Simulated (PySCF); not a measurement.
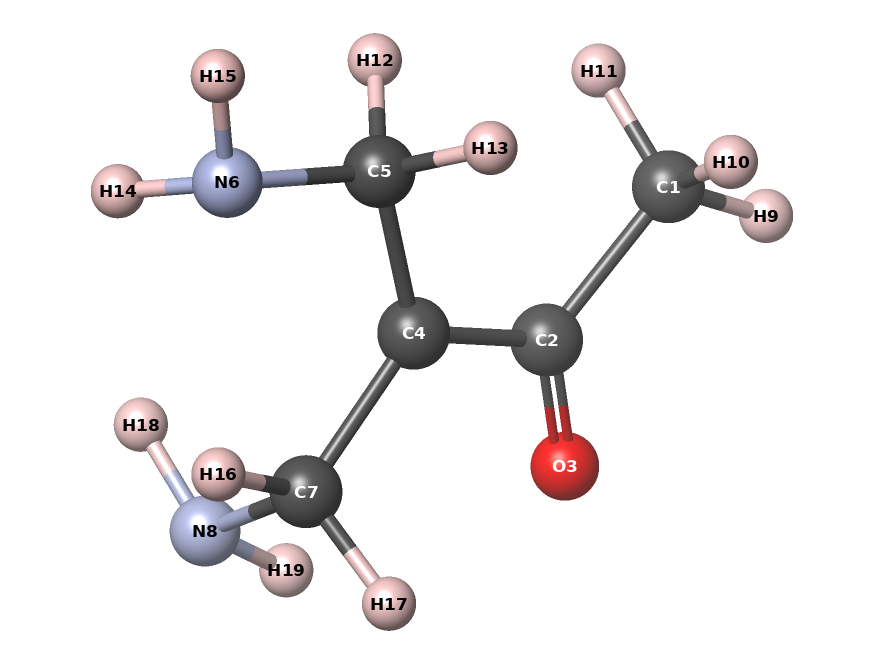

Charge 0, doublet. The computed structure is the end point of a GFN2-xTB optimisation. No frequency run is at hand to confirm it as a minimum. Method: UKS B3LYP, pcH-1 on C H N O, non-relativistic (PySCF 2.14.0).

Give the isotropic hyperfine couplings (Fermi-contact term alone) of C1, C2, O3, C4, C5, N6, C7, N8, H9, H10, H11, H12, H13, H14, H15, H16, H17, H18, H19.

```json
{"atom": "C1", "isotope": "13C", "a_iso (MHz)": "−2.0"}
{"atom": "C2", "isotope": "13C", "a_iso (MHz)": "−31.4"}
{"atom": "O3", "isotope": "17O", "a_iso (MHz)": "−17.1"}
{"atom": "C4", "isotope": "13C", "a_iso (MHz)": "63.6"}
{"atom": "C5", "isotope": "13C", "a_iso (MHz)": "−26.3"}
{"atom": "N6", "isotope": "14N", "a_iso (MHz)": "1.9"}
{"atom": "C7", "isotope": "13C", "a_iso (MHz)": "−24.6"}
{"atom": "N8", "isotope": "14N", "a_iso (MHz)": "−0.2"}
{"atom": "H9", "isotope": "1H", "a_iso (MHz)": "−0.6"}
{"atom": "H10", "isotope": "1H", "a_iso (MHz)": "1.8"}
{"atom": "H11", "isotope": "1H", "a_iso (MHz)": "0.1"}
{"atom": "H12", "isotope": "1H", "a_iso (MHz)": "72.2"}
{"atom": "H13", "isotope": "1H", "a_iso (MHz)": "111.2"}
{"atom": "H14", "isotope": "1H", "a_iso (MHz)": "1.4"}
{"atom": "H15", "isotope": "1H", "a_iso (MHz)": "−1.9"}
{"atom": "H16", "isotope": "1H", "a_iso (MHz)": "2.0"}
{"atom": "H17", "isotope": "1H", "a_iso (MHz)": "41.7"}
{"atom": "H18", "isotope": "1H", "a_iso (MHz)": "−6.3"}
{"atom": "H19", "isotope": "1H", "a_iso (MHz)": "−6.3"}
```

Run time: the PySCF run behind this (19 atoms in its input) took 47 s on one thread of AMD EPYC 9R45, with a peak memory of 0.97 GiB. The host was shared with other jobs, which can slow a run.
